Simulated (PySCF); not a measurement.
## Excited-state calculation of C4H7FN (charge +1)

The run: excited-state calculation of C4H7FN, charge +1. Method and program: TDDFT KT2/pcSseg-0, vertical, gas phase, core orbitals frozen in the response (PySCF 2.14.0).

The geometry comes from this level: GFN2-xTB. It belongs to a series of runs on one base structure; here: KT2/pcSseg-0; 12 states; aux def2-universal-jkfit.

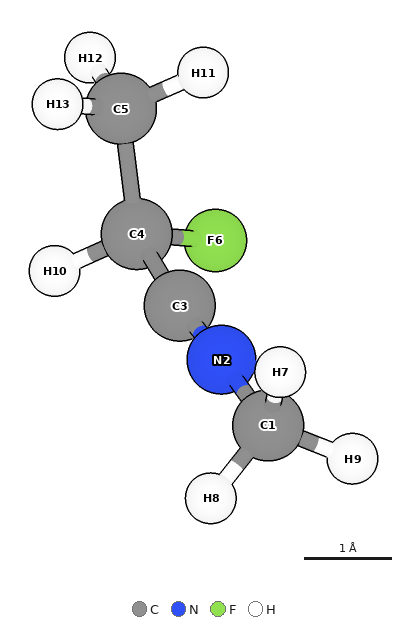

Fig. 1: The structure (ball-and-stick view, seen at an oblique angle; atoms are numbered from 1 in the order of the input). Bond lengths as drawn: C–C 1.44 to 1.53 Å, C–F 1.37 Å, C–H 1.09 to 1.10 Å and C–N 1.15 to 1.37 Å.

**Input file**
```
{"job": {"kind": "uv", "xc": "KT2", "basis": "pcSseg-0", "nstates": 12, "ntriplets": 2, "tda": false, "scf": {"aux": "def2-universal-jkfit"}}, "charge": 1, "multiplicity": 1}
C      2.584763     0.461385     0.201605
N      1.299718     0.005801     0.094339
C      0.222610    -0.388450     0.033584
C     -1.131737    -0.846297    -0.155837
C     -2.117290     0.317509    -0.029725
F     -1.199710    -1.415357    -1.398574
H      2.580657     1.539920     0.378496
H      3.090497    -0.048064     1.025823
H      3.115089     0.251548    -0.731651
H     -1.350305    -1.641682     0.577871
H     -1.911491     1.076702    -0.780615
H     -3.120857    -0.067836    -0.196107
H     -2.066332     0.755307     0.963062
```

The first line tells a small driver script what to run in PySCF; the rest is the geometry in Å.

Hardware: 1 CPU thread, shared host.

Launch command:
```bash
OMP_NUM_THREADS=1 python <driver script> task.json out
```

**What the program printed**
```
final grid: 105032 points
cycle   1  E = -315.0189024151  dE =  1.008e+00  |g| = 6.220e-01  |ddm| = 3.712e+00
cycle   2  E = -314.5843760542  dE =  4.345e-01  |g| = 1.624e+00  |ddm| = 3.832e+00
cycle   3  E = -315.0974667584  dE = -5.131e-01  |g| = 1.592e-01  |ddm| = 2.665e+00
cycle   4  E = -315.1020093228  dE = -4.543e-03  |g| = 1.057e-01  |ddm| = 3.581e-01
cycle   5  E = -315.1032923236  dE = -1.283e-03  |g| = 7.259e-02  |ddm| = 1.296e-01
cycle   6  E = -315.1044413584  dE = -1.149e-03  |g| = 9.927e-03  |ddm| = 5.979e-02
cycle   7  E = -315.1044665005  dE = -2.514e-05  |g| = 2.800e-03  |ddm| = 1.479e-02
cycle   8  E = -315.1044683208  dE = -1.820e-06  |g| = 2.746e-04  |ddm| = 3.950e-03
cycle   9  E = -315.1044683418  dE = -2.097e-08  |g| = 8.715e-05  |ddm| = 5.607e-04
cycle  10  E = -315.1044683434  dE = -1.554e-09  |g| = 4.052e-05  |ddm| = 1.276e-04
cycle  11  E = -315.1044683438  dE = -3.972e-10  |g| = 3.655e-06  |ddm| = 4.892e-05
converged SCF energy = -315.1044683438

Static polarisability (au): isotropic 46.731, principal 31.956 35.516 72.721

Singlet excitations
state   eV       nm        f      main configurations
  1   5.2480    236.3   0.00087   H->L 1.00
  2   5.8966    210.3   0.02864   H->L+1 0.92
  3   6.0291    205.6   0.01776   H-1->L 0.91
  4   6.4571    192.0   0.00555   H-1->L+1 0.98
  5   6.6472    186.5   0.02259   H-2->L 0.88
  6   6.8739    180.4   0.00743   H-3->L 0.89
  7   7.1739    172.8   0.00890   H-2->L+1 0.70, H-4->L 0.18
  8   7.2515    171.0   0.01185   H-3->L+1 0.48, H-4->L 0.27, H-5->L 0.18
  9   7.3671    168.3   0.01282   H-5->L 0.67, H-3->L+1 0.19
 10   7.6052    163.0   0.06158   H-4->L+1 0.55, H-5->L+1 0.14, H-3->L+1 0.11
 11   7.6860    161.3   0.04552   H-5->L+1 0.50, H-4->L+1 0.37
 12   8.9314    138.8   0.34001   H-6->L 0.63, H-5->L+1 0.09

Triplet excitations (Tamm-Dancoff, eV): 5.0169 5.4936
```

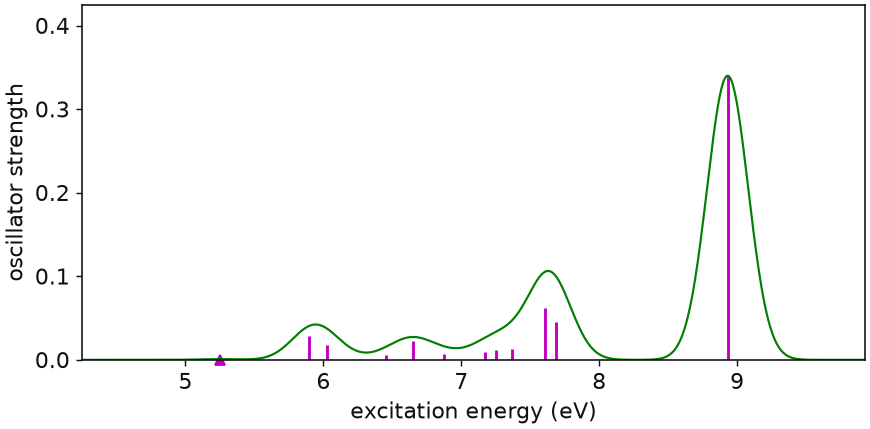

Fig. 2: Computed excitations as sticks (degenerate states added up, dark ones marked on the axis), with a Gaussian envelope of 0.35 eV full width at half maximum, scaled to the tallest. Of the 12 states the lowest lies at 5.25 eV (f = 0.001); the strongest line is at 8.93 eV, or 139 nm (f = 0.340).

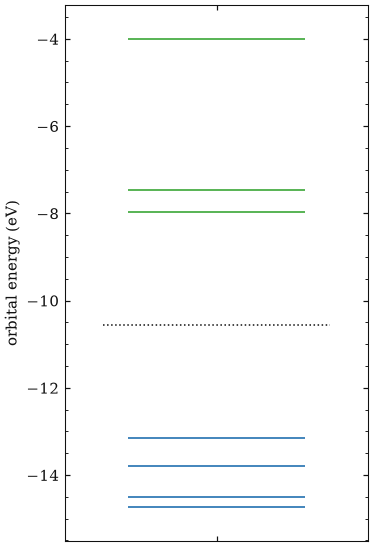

Fig. 3: Orbital energies near the frontier; the dotted line parts filled from empty levels, and levels within 0.02 eV of each other stand side by side. Highest filled −13.16 eV, lowest empty −7.98 eV, 5.18 eV apart.

**Results in brief**

```json
{"quantity": "outcome", "value": "converged"}
{"quantity": "total energy", "value": "−315.104468 hartree"}
{"quantity": "HOMO", "value": "−13.16 eV"}
{"quantity": "LUMO", "value": "−7.98 eV"}
{"quantity": "mean polarisability", "value": "46.73 a.u."}
{"quantity": "lowest singlet excitation", "value": "5.25 eV"}
{"quantity": "wall time", "value": "14 s"}
{"quantity": "peak memory", "value": "0.42 GiB"}
```

**Notes**

Settings chosen away from the usual ones: KT2/pcSseg-0; 12 states; aux def2-universal-jkfit.

Hardware: one thread of Arm Neoverse N1. The machine was shared with other jobs.
